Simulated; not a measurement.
Molecular dynamics, with input and output: BCl₂F (part 1 of 2)

The run: molecular dynamics of BCl₂F. Method and program: RKS BLYP-D4/cc-pVDZ.

It belongs to a series of runs on one base structure; here: dynamics from the start. Figures and captions count atoms from 1; the log counts them from 0 in places.

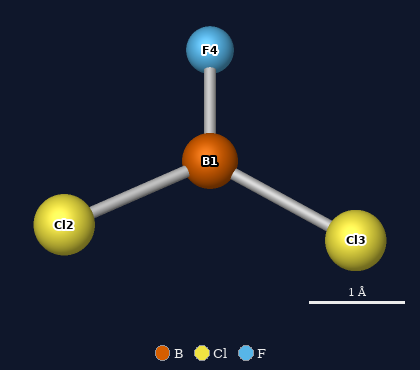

The input geometry (ball-and-stick view, seen at a tilt; atoms are numbered from 1 in the order of the input). Bond lengths as drawn: B–Cl 1.77 Å and B–F 1.34 Å.

## Input file
```yaml
crystal:
  periodic: [false, false, false]
  atoms:
    - { symbol: B, position_ang: [0.032317, 0.0, 0.018651] }
    - { symbol: Cl, position_ang: [0.007785, 0.0, 1.787194] }
    - { symbol: Cl, position_ang: [1.551661, 0.0, -0.886855] }
    - { symbol: F, position_ang: [-1.124062, 0.0, -0.648991] }
basis:
  gaussian: { orbitals: cc-pVDZ }
hamiltonian:
  xc: blyp
  dispersion: d4
md:
  timestep: 2.0
  n_steps: 100
  ensemble: nve
  temperature: 3000.0
  initial_velocities: maxwell_boltzmann
  seed: 71651
```

Run as:
```bash
dft run input.yaml --threads 1 --pin off --max-ram 2048MiB --backend cpu --events-out ev --progress --plain --runs-dir out
```

## The program's output
```
Engine: dft, aarch64-unknown-linux-gnu
Functional definition: BLYP
  parameter beta = 0.0042
  parameter a = 0.04918
  parameter b = 0.132
  parameter c = 0.2533
  parameter d = 0.349
  exchange = b88_x(beta = beta)
  correlation = lyp_c(a = a, b = b, c = c, d = d)
818 factors; their error is unknown
mean field evaluation 1: about -28440.6537 eV, gradient 2.7e1 eV
mean field evaluation 2: about -28437.2114 eV, gradient 5.6e1 eV
mean field evaluation 4: about -28441.8913 eV, gradient 5.3e-1 eV
mean field evaluation 8: about -28441.8345 eV, gradient 2.2e-2 eV
mean field -28441.83449221 eV, -1045.2181390207 hartree, gradient 4.5e-5 eV, S^2 0.000000; 0 other end points of the search recorded, 0 dependent functions left out
the calculation of the forces begins
reference -28441.83475294 eV, -1045.2181486024 hartree; 24, 24 occupied and 40, 40 virtual orbitals, 818 factors
md step     0: t =     0.00 fs  T =  3000.0 K  F+E_penalty+E_count = -28442.04982201 eV  E_kin = 0.775560 eV  conserved = -28441.27426202 eV  (25 SCF iters)
these checks for a lower state are left out or cut short: starts, cluster_reference, orbital_swaps, neighbouring_geometries, increment
818 factors; their error is unknown
mean field evaluation 16: about -28441.7511 eV, gradient 4.8e0 eV
mean field -28441.76011558 eV, -1045.2154057300 hartree, gradient 7.3e-6 eV, S^2 0.000000; 0 other end points of the search recorded, 0 dependent functions left out
the calculation of the forces begins
reference -28441.76037671 eV, -1045.2154153266 hartree; 24, 24 occupied and 40, 40 virtual orbitals, 818 factors
md step     1: t =     2.00 fs  T =  2730.8 K  F+E_penalty+E_count = -28441.97408776 eV  E_kin = 0.705961 eV  conserved = -28441.26812630 eV  (27 SCF iters, 3 dispersion substeps)
[... from here on the SCF iterations and repeated set-up lines of each step are left out, up to the last step ...]
md step     2: t =     4.00 fs  T =  2117.6 K  F+E_penalty+E_count = -28441.80968670 eV  E_kin = 0.547451 eV  conserved = -28441.26223540 eV  (28 SCF iters, 3 dispersion substeps)
md step     3: t =     6.00 fs  T =  1487.9 K  F+E_penalty+E_count = -28441.64351669 eV  E_kin = 0.384642 eV  conserved = -28441.25887483 eV  (26 SCF iters, 3 dispersion substeps)
md step     4: t =     8.00 fs  T =  1048.9 K  F+E_penalty+E_count = -28441.52881226 eV  E_kin = 0.271154 eV  conserved = -28441.25765867 eV  (26 SCF iters, 3 dispersion substeps)
md step     5: t =    10.00 fs  T =   881.1 K  F+E_penalty+E_count = -28441.48573372 eV  E_kin = 0.227775 eV  conserved = -28441.25795848 eV  (27 SCF iters, 3 dispersion substeps)
md step     6: t =    12.00 fs  T =   965.9 K  F+E_penalty+E_count = -28441.50936584 eV  E_kin = 0.249698 eV  conserved = -28441.25966833 eV  (28 SCF iters, 3 dispersion substeps)
md step     7: t =    14.00 fs  T =  1194.1 K  F+E_penalty+E_count = -28441.57182400 eV  E_kin = 0.308690 eV  conserved = -28441.26313388 eV  (28 SCF iters, 3 dispersion substeps)
md step     8: t =    16.00 fs  T =  1361.7 K  F+E_penalty+E_count = -28441.62001535 eV  E_kin = 0.352036 eV  conserved = -28441.26797887 eV  (28 SCF iters, 3 dispersion substeps)
md step     9: t =    18.00 fs  T =  1229.4 K  F+E_penalty+E_count = -28441.58819419 eV  E_kin = 0.317817 eV  conserved = -28441.27037740 eV  (27 SCF iters, 3 dispersion substeps)
md step    10: t =    20.00 fs  T =   768.0 K  F+E_penalty+E_count = -28441.46159064 eV  E_kin = 0.198551 eV  conserved = -28441.26303999 eV  (28 SCF iters, 3 dispersion substeps)
md step    11: t =    22.00 fs  T =   443.6 K  F+E_penalty+E_count = -28441.36581883 eV  E_kin = 0.114672 eV  conserved = -28441.25114673 eV  (27 SCF iters, 3 dispersion substeps)
md step    12: t =    24.00 fs  T =   812.7 K  F+E_penalty+E_count = -28441.46594462 eV  E_kin = 0.210093 eV  conserved = -28441.25585165 eV  (26 SCF iters, 3 dispersion substeps)
md step    13: t =    26.00 fs  T =  1649.7 K  F+E_penalty+E_count = -28441.69645822 eV  E_kin = 0.426476 eV  conserved = -28441.26998262 eV  (26 SCF iters, 3 dispersion substeps)
md step    14: t =    28.00 fs  T =  2232.2 K  F+E_penalty+E_count = -28441.85094446 eV  E_kin = 0.577069 eV  conserved = -28441.27387510 eV  (27 SCF iters, 3 dispersion substeps)
md step    15: t =    30.00 fs  T =  2248.8 K  F+E_penalty+E_count = -28441.85072652 eV  E_kin = 0.581359 eV  conserved = -28441.26936760 eV  (27 SCF iters, 3 dispersion substeps)
md step    16: t =    32.00 fs  T =  1877.5 K  F+E_penalty+E_count = -28441.74905913 eV  E_kin = 0.485383 eV  conserved = -28441.26367573 eV  (27 SCF iters, 3 dispersion substeps)
md step    17: t =    34.00 fs  T =  1429.7 K  F+E_penalty+E_count = -28441.62931932 eV  E_kin = 0.369607 eV  conserved = -28441.25971202 eV  (27 SCF iters, 3 dispersion substeps)
md step    18: t =    36.00 fs  T =  1144.5 K  F+E_penalty+E_count = -28441.55367190 eV  E_kin = 0.295881 eV  conserved = -28441.25779053 eV  (25 SCF iters, 3 dispersion substeps)
md step    19: t =    38.00 fs  T =  1142.2 K  F+E_penalty+E_count = -28441.55308159 eV  E_kin = 0.295291 eV  conserved = -28441.25779032 eV  (27 SCF iters, 3 dispersion substeps)
md step    20: t =    40.00 fs  T =  1419.0 K  F+E_penalty+E_count = -28441.62702660 eV  E_kin = 0.366842 eV  conserved = -28441.26018452 eV  (28 SCF iters, 3 dispersion substeps)
md step    21: t =    42.00 fs  T =  1820.1 K  F+E_penalty+E_count = -28441.73656522 eV  E_kin = 0.470541 eV  conserved = -28441.26602451 eV  (27 SCF iters, 3 dispersion substeps)
md step    22: t =    44.00 fs  T =  2009.6 K  F+E_penalty+E_count = -28441.79383443 eV  E_kin = 0.519513 eV  conserved = -28441.27432134 eV  (26 SCF iters, 3 dispersion substeps)
md step    23: t =    46.00 fs  T =  1605.9 K  F+E_penalty+E_count = -28441.69104774 eV  E_kin = 0.415151 eV  conserved = -28441.27589629 eV  (26 SCF iters, 3 dispersion substeps)
md step    24: t =    48.00 fs  T =   722.8 K  F+E_penalty+E_count = -28441.44524074 eV  E_kin = 0.186868 eV  conserved = -28441.25837263 eV  (26 SCF iters, 3 dispersion substeps)
md step    25: t =    50.00 fs  T =   310.8 K  F+E_penalty+E_count = -28441.32608823 eV  E_kin = 0.080344 eV  conserved = -28441.24574466 eV  (26 SCF iters, 3 dispersion substeps)
md step    26: t =    52.00 fs  T =   911.9 K  F+E_penalty+E_count = -28441.49999322 eV  E_kin = 0.235753 eV  conserved = -28441.26424037 eV  (26 SCF iters, 3 dispersion substeps)
md step    27: t =    54.00 fs  T =  1705.3 K  F+E_penalty+E_count = -28441.71796068 eV  E_kin = 0.440851 eV  conserved = -28441.27710954 eV  (27 SCF iters, 3 dispersion substeps)
md step    28: t =    56.00 fs  T =  1902.8 K  F+E_penalty+E_count = -28441.76420378 eV  E_kin = 0.491910 eV  conserved = -28441.27229335 eV  (28 SCF iters, 3 dispersion substeps)
md step    29: t =    58.00 fs  T =  1591.6 K  F+E_penalty+E_count = -28441.67512439 eV  E_kin = 0.411461 eV  conserved = -28441.26366388 eV  (27 SCF iters, 3 dispersion substeps)
md step    30: t =    60.00 fs  T =  1208.9 K  F+E_penalty+E_count = -28441.57054645 eV  E_kin = 0.312529 eV  conserved = -28441.25801746 eV  (27 SCF iters, 3 dispersion substeps)
md step    31: t =    62.00 fs  T =  1087.2 K  F+E_penalty+E_count = -28441.53722915 eV  E_kin = 0.281059 eV  conserved = -28441.25617053 eV  (26 SCF iters, 3 dispersion substeps)
md step    32: t =    64.00 fs  T =  1344.1 K  F+E_penalty+E_count = -28441.60510432 eV  E_kin = 0.347480 eV  conserved = -28441.25762419 eV  (27 SCF iters, 3 dispersion substeps)
md step    33: t =    66.00 fs  T =  1895.1 K  F+E_penalty+E_count = -28441.75170855 eV  E_kin = 0.489911 eV  conserved = -28441.26179753 eV  (29 SCF iters, 3 dispersion substeps)
md step    34: t =    68.00 fs  T =  2490.4 K  F+E_penalty+E_count = -28441.91169369 eV  E_kin = 0.643816 eV  conserved = -28441.26787719 eV  (29 SCF iters, 3 dispersion substeps)
md step    35: t =    70.00 fs  T =  2781.9 K  F+E_penalty+E_count = -28441.99277213 eV  E_kin = 0.719168 eV  conserved = -28441.27360457 eV  (28 SCF iters, 3 dispersion substeps)
md step    36: t =    72.00 fs  T =  2487.3 K  F+E_penalty+E_count = -28441.91640294 eV  E_kin = 0.643017 eV  conserved = -28441.27338592 eV  (28 SCF iters, 3 dispersion substeps)
md step    37: t =    74.00 fs  T =  1703.9 K  F+E_penalty+E_count = -28441.70282786 eV  E_kin = 0.440500 eV  conserved = -28441.26232740 eV  (25 SCF iters, 3 dispersion substeps)
md step    38: t =    76.00 fs  T =  1039.1 K  F+E_penalty+E_count = -28441.52080964 eV  E_kin = 0.268640 eV  conserved = -28441.25217004 eV  (27 SCF iters, 3 dispersion substeps)
md step    39: t =    78.00 fs  T =   979.9 K  F+E_penalty+E_count = -28441.51180385 eV  E_kin = 0.253332 eV  conserved = -28441.25847149 eV  (26 SCF iters, 3 dispersion substeps)
md step    40: t =    80.00 fs  T =  1257.2 K  F+E_penalty+E_count = -28441.59296799 eV  E_kin = 0.325007 eV  conserved = -28441.26796120 eV  (25 SCF iters, 3 dispersion substeps)
md step    41: t =    82.00 fs  T =  1357.3 K  F+E_penalty+E_count = -28441.61933037 eV  E_kin = 0.350901 eV  conserved = -28441.26842928 eV  (26 SCF iters, 3 dispersion substeps)
md step    42: t =    84.00 fs  T =  1157.7 K  F+E_penalty+E_count = -28441.56352786 eV  E_kin = 0.299278 eV  conserved = -28441.26424999 eV  (26 SCF iters, 3 dispersion substeps)
md step    43: t =    86.00 fs  T =   837.3 K  F+E_penalty+E_count = -28441.47692734 eV  E_kin = 0.216452 eV  conserved = -28441.26047496 eV  (27 SCF iters, 3 dispersion substeps)
md step    44: t =    88.00 fs  T =   604.6 K  F+E_penalty+E_count = -28441.41469373 eV  E_kin = 0.156305 eV  conserved = -28441.25838919 eV  (27 SCF iters, 3 dispersion substeps)
md step    45: t =    90.00 fs  T =   589.7 K  F+E_penalty+E_count = -28441.41009266 eV  E_kin = 0.152447 eV  conserved = -28441.25764574 eV  (27 SCF iters, 3 dispersion substeps)
md step    46: t =    92.00 fs  T =   842.6 K  F+E_penalty+E_count = -28441.47576001 eV  E_kin = 0.217820 eV  conserved = -28441.25794004 eV  (28 SCF iters, 3 dispersion substeps)
md step    47: t =    94.00 fs  T =  1343.3 K  F+E_penalty+E_count = -28441.60685775 eV  E_kin = 0.347260 eV  conserved = -28441.25959768 eV  (26 SCF iters, 3 dispersion substeps)
md step    48: t =    96.00 fs  T =  1983.1 K  F+E_penalty+E_count = -28441.77617311 eV  E_kin = 0.512665 eV  conserved = -28441.26350762 eV  (27 SCF iters, 3 dispersion substeps)
md step    49: t =    98.00 fs  T =  2527.6 K  F+E_penalty+E_count = -28441.92321382 eV  E_kin = 0.653423 eV  conserved = -28441.26979119 eV  (27 SCF iters, 3 dispersion substeps)
md step    50: t =   100.00 fs  T =  2650.1 K  F+E_penalty+E_count = -28441.95952130 eV  E_kin = 0.685110 eV  conserved = -28441.27441099 eV  (27 SCF iters, 3 dispersion substeps)
md step    51: t =   102.00 fs  T =  2201.7 K  F+E_penalty+E_count = -28441.83719102 eV  E_kin = 0.569172 eV  conserved = -28441.26801907 eV  (27 SCF iters, 3 dispersion substeps)
md step    52: t =   104.00 fs  T =  1606.9 K  F+E_penalty+E_count = -28441.66923856 eV  E_kin = 0.415418 eV  conserved = -28441.25382073 eV  (26 SCF iters, 3 dispersion substeps)
md step    53: t =   106.00 fs  T =  1524.3 K  F+E_penalty+E_count = -28441.65094288 eV  E_kin = 0.394057 eV  conserved = -28441.25688625 eV  (24 SCF iters, 3 dispersion substeps)
md step    54: t =   108.00 fs  T =  1822.9 K  F+E_penalty+E_count = -28441.74214788 eV  E_kin = 0.471253 eV  conserved = -28441.27089462 eV  (23 SCF iters, 3 dispersion substeps)
md step    55: t =   110.00 fs  T =  1823.7 K  F+E_penalty+E_count = -28441.74418825 eV  E_kin = 0.471470 eV  conserved = -28441.27271861 eV  (23 SCF iters, 3 dispersion substeps)
md step    56: t =   112.00 fs  T =  1331.6 K  F+E_penalty+E_count = -28441.60960982 eV  E_kin = 0.344242 eV  conserved = -28441.26536791 eV  (23 SCF iters, 3 dispersion substeps)
md step    57: t =   114.00 fs  T =   682.8 K  F+E_penalty+E_count = -28441.43476982 eV  E_kin = 0.176515 eV  conserved = -28441.25825527 eV  (25 SCF iters, 3 dispersion substeps)
md step    58: t =   116.00 fs  T =   274.3 K  F+E_penalty+E_count = -28441.32595410 eV  E_kin = 0.070915 eV  conserved = -28441.25503957 eV  (26 SCF iters, 3 dispersion substeps)
md step    59: t =   118.00 fs  T =   304.4 K  F+E_penalty+E_count = -28441.33443811 eV  E_kin = 0.078687 eV  conserved = -28441.25575103 eV  (28 SCF iters, 3 dispersion substeps)
md step    60: t =   120.00 fs  T =   736.9 K  F+E_penalty+E_count = -28441.44992919 eV  E_kin = 0.190499 eV  conserved = -28441.25943049 eV  (27 SCF iters, 3 dispersion substeps)
md step    61: t =   122.00 fs  T =  1349.7 K  F+E_penalty+E_count = -28441.61408206 eV  E_kin = 0.348931 eV  conserved = -28441.26515122 eV  (28 SCF iters, 3 dispersion substeps)
md step    62: t =   124.00 fs  T =  1811.2 K  F+E_penalty+E_count = -28441.73895738 eV  E_kin = 0.468220 eV  conserved = -28441.27073784 eV  (28 SCF iters, 3 dispersion substeps)
md step    63: t =   126.00 fs  T =  1850.6 K  F+E_penalty+E_count = -28441.74861049 eV  E_kin = 0.478420 eV  conserved = -28441.27019095 eV  (27 SCF iters, 3 dispersion substeps)
md step    64: t =   128.00 fs  T =  1582.7 K  F+E_penalty+E_count = -28441.66854001 eV  E_kin = 0.409151 eV  conserved = -28441.25938887 eV  (27 SCF iters, 3 dispersion substeps)
md step    65: t =   130.00 fs  T =  1570.2 K  F+E_penalty+E_count = -28441.65905163 eV  E_kin = 0.405925 eV  conserved = -28441.25312686 eV  (25 SCF iters, 3 dispersion substeps)
md step    66: t =   132.00 fs  T =  2087.8 K  F+E_penalty+E_count = -28441.80334427 eV  E_kin = 0.539744 eV  conserved = -28441.26359995 eV  (26 SCF iters, 3 dispersion substeps)
md step    67: t =   134.00 fs  T =  2652.0 K  F+E_penalty+E_count = -28441.95831582 eV  E_kin = 0.685583 eV  conserved = -28441.27273251 eV  (27 SCF iters, 3 dispersion substeps)
md step    68: t =   136.00 fs  T =  2744.5 K  F+E_penalty+E_count = -28441.98074243 eV  E_kin = 0.709500 eV  conserved = -28441.27124197 eV  (27 SCF iters, 3 dispersion substeps)
md step    69: t =   138.00 fs  T =  2351.6 K  F+E_penalty+E_count = -28441.87368777 eV  E_kin = 0.607930 eV  conserved = -28441.26575811 eV  (27 SCF iters, 3 dispersion substeps)
md step    70: t =   140.00 fs  T =  1741.3 K  F+E_penalty+E_count = -28441.71141476 eV  E_kin = 0.450149 eV  conserved = -28441.26126545 eV  (28 SCF iters, 3 dispersion substeps)
md step    71: t =   142.00 fs  T =  1173.2 K  F+E_penalty+E_count = -28441.56197045 eV  E_kin = 0.303295 eV  conserved = -28441.25867514 eV  (26 SCF iters, 3 dispersion substeps)
md step    72: t =   144.00 fs  T =   809.5 K  F+E_penalty+E_count = -28441.46683328 eV  E_kin = 0.209274 eV  conserved = -28441.25755957 eV  (28 SCF iters, 3 dispersion substeps)
md step    73: t =   146.00 fs  T =   720.9 K  F+E_penalty+E_count = -28441.44407852 eV  E_kin = 0.186363 eV  conserved = -28441.25771578 eV  (27 SCF iters, 3 dispersion substeps)
md step    74: t =   148.00 fs  T =   894.2 K  F+E_penalty+E_count = -28441.49067020 eV  E_kin = 0.231168 eV  conserved = -28441.25950236 eV  (29 SCF iters, 3 dispersion substeps)
md step    75: t =   150.00 fs  T =  1215.4 K  F+E_penalty+E_count = -28441.57776210 eV  E_kin = 0.314217 eV  conserved = -28441.26354465 eV  (27 SCF iters, 3 dispersion substeps)
md step    76: t =   152.00 fs  T =  1452.3 K  F+E_penalty+E_count = -28441.64470086 eV  E_kin = 0.375460 eV  conserved = -28441.26924134 eV  (25 SCF iters, 3 dispersion substeps)
md step    77: t =   154.00 fs  T =  1333.8 K  F+E_penalty+E_count = -28441.61626982 eV  E_kin = 0.344804 eV  conserved = -28441.27146617 eV  (26 SCF iters, 3 dispersion substeps)
md step    78: t =   156.00 fs  T =   867.3 K  F+E_penalty+E_count = -28441.48591006 eV  E_kin = 0.224207 eV  conserved = -28441.26170303 eV  (27 SCF iters, 3 dispersion substeps)
md step    79: t =   158.00 fs  T =   636.1 K  F+E_penalty+E_count = -28441.41410714 eV  E_kin = 0.164442 eV  conserved = -28441.24966530 eV  (26 SCF iters, 3 dispersion substeps)
md step    80: t =   160.00 fs  T =  1178.5 K  F+E_penalty+E_count = -28441.56366755 eV  E_kin = 0.304674 eV  conserved = -28441.25899402 eV  (26 SCF iters, 3 dispersion substeps)
md step    81: t =   162.00 fs  T =  2060.6 K  F+E_penalty+E_count = -28441.80673395 eV  E_kin = 0.532716 eV  conserved = -28441.27401782 eV  (27 SCF iters, 3 dispersion substeps)
md step    82: t =   164.00 fs  T =  2486.3 K  F+E_penalty+E_count = -28441.91819655 eV  E_kin = 0.642751 eV  conserved = -28441.27544577 eV  (27 SCF iters, 3 dispersion substeps)
md step    83: t =   166.00 fs  T =  2254.9 K  F+E_penalty+E_count = -28441.85197496 eV  E_kin = 0.582949 eV  conserved = -28441.26902600 eV  (27 SCF iters, 3 dispersion substeps)
md step    84: t =   168.00 fs  T =  1664.0 K  F+E_penalty+E_count = -28441.69244888 eV  E_kin = 0.430182 eV  conserved = -28441.26226711 eV  (29 SCF iters, 3 dispersion substeps)
md step    85: t =   170.00 fs  T =  1098.6 K  F+E_penalty+E_count = -28441.54167696 eV  E_kin = 0.283999 eV  conserved = -28441.25767825 eV  (27 SCF iters, 3 dispersion substeps)
md step    86: t =   172.00 fs  T =   835.6 K  F+E_penalty+E_count = -28441.47188872 eV  E_kin = 0.216028 eV  conserved = -28441.25586029 eV  (26 SCF iters, 3 dispersion substeps)
md step    87: t =   174.00 fs  T =   983.4 K  F+E_penalty+E_count = -28441.51150285 eV  E_kin = 0.254229 eV  conserved = -28441.25727431 eV  (27 SCF iters, 3 dispersion substeps)
md step    88: t =   176.00 fs  T =  1449.6 K  F+E_penalty+E_count = -28441.63720832 eV  E_kin = 0.374758 eV  conserved = -28441.26245058 eV  (28 SCF iters, 3 dispersion substeps)
md step    89: t =   178.00 fs  T =  1922.8 K  F+E_penalty+E_count = -28441.76820492 eV  E_kin = 0.497081 eV  conserved = -28441.27112345 eV  (27 SCF iters, 3 dispersion substeps)
md step    90: t =   180.00 fs  T =  1939.6 K  F+E_penalty+E_count = -28441.77965838 eV  E_kin = 0.501416 eV  conserved = -28441.27824193 eV  (27 SCF iters, 3 dispersion substeps)
md step    91: t =   182.00 fs  T =  1257.6 K  F+E_penalty+E_count = -28441.59498568 eV  E_kin = 0.325120 eV  conserved = -28441.26986550 eV  (27 SCF iters, 3 dispersion substeps)
md step    92: t =   184.00 fs  T =   480.5 K  F+E_penalty+E_count = -28441.37236710 eV  E_kin = 0.124207 eV  conserved = -28441.24816056 eV  (27 SCF iters, 3 dispersion substeps)
md step    93: t =   186.00 fs  T =   617.4 K  F+E_penalty+E_count = -28441.41258040 eV  E_kin = 0.159616 eV  conserved = -28441.25296465 eV  (26 SCF iters, 3 dispersion substeps)
md step    94: t =   188.00 fs  T =  1474.7 K  F+E_penalty+E_count = -28441.65441484 eV  E_kin = 0.381231 eV  conserved = -28441.27318421 eV  (26 SCF iters, 3 dispersion substeps)
md step    95: t =   190.00 fs  T =  2039.0 K  F+E_penalty+E_count = -28441.80269172 eV  E_kin = 0.527124 eV  conserved = -28441.27556792 eV  (25 SCF iters, 3 dispersion substeps)
md step    96: t =   192.00 fs  T =  1982.1 K  F+E_penalty+E_count = -28441.78028086 eV  E_kin = 0.512402 eV  conserved = -28441.26787935 eV  (26 SCF iters, 3 dispersion substeps)
md step    97: t =   194.00 fs  T =  1614.6 K  F+E_penalty+E_count = -28441.67875622 eV  E_kin = 0.417402 eV  conserved = -28441.26135395 eV  (27 SCF iters, 3 dispersion substeps)
md step    98: t =   196.00 fs  T =  1296.1 K  F+E_penalty+E_count = -28441.59328767 eV  E_kin = 0.335078 eV  conserved = -28441.25820987 eV  (27 SCF iters, 3 dispersion substeps)
md step    99: t =   198.00 fs  T =  1223.6 K  F+E_penalty+E_count = -28441.57386527 eV  E_kin = 0.316315 eV  conserved = -28441.25755069 eV  (26 SCF iters, 3 dispersion substeps)
these checks for a lower state are left out or cut short: starts, cluster_reference, orbital_swaps, neighbouring_geometries, increment
818 factors; their error is unknown
mean field -28441.41813940 eV, -1045.2028383374 hartree, gradient 7.8e-6 eV, S^2 0.000000; 0 other end points of the search recorded, 0 dependent functions left out
the calculation of the forces begins
reference -28441.41840060 eV, -1045.2028479362 hartree; 24, 24 occupied and 40, 40 virtual orbitals, 818 factors
818 factors; their error is unknown
mean field evaluation 800: about -28441.4722 eV, gradient 1.1e0 eV
mean field -28441.41813940 eV, -1045.2028383374 hartree, gradient 7.8e-6 eV, S^2 0.000000; 1 other end points of the search recorded, 0 dependent functions left out
the calculation of the forces begins
reference -28441.41840060 eV, -1045.2028479362 hartree; 24, 24 occupied and 40, 40 virtual orbitals, 818 factors
md step   100: t =   200.00 fs  T =  1442.5 K  F+E_penalty+E_count = -28441.63166661 eV  E_kin = 0.372919 eV  conserved = -28441.25874734 eV  (25 SCF iters, 3 dispersion substeps)
```

The BLYP-D4/cc-pVDZ dynamics run behind this (4 atoms in its input) took 2.3 min of wall time on one thread of Arm Neoverse V1, with a peak memory of 0.11 GiB. The host was shared, so the time is rough. The program was a development build.
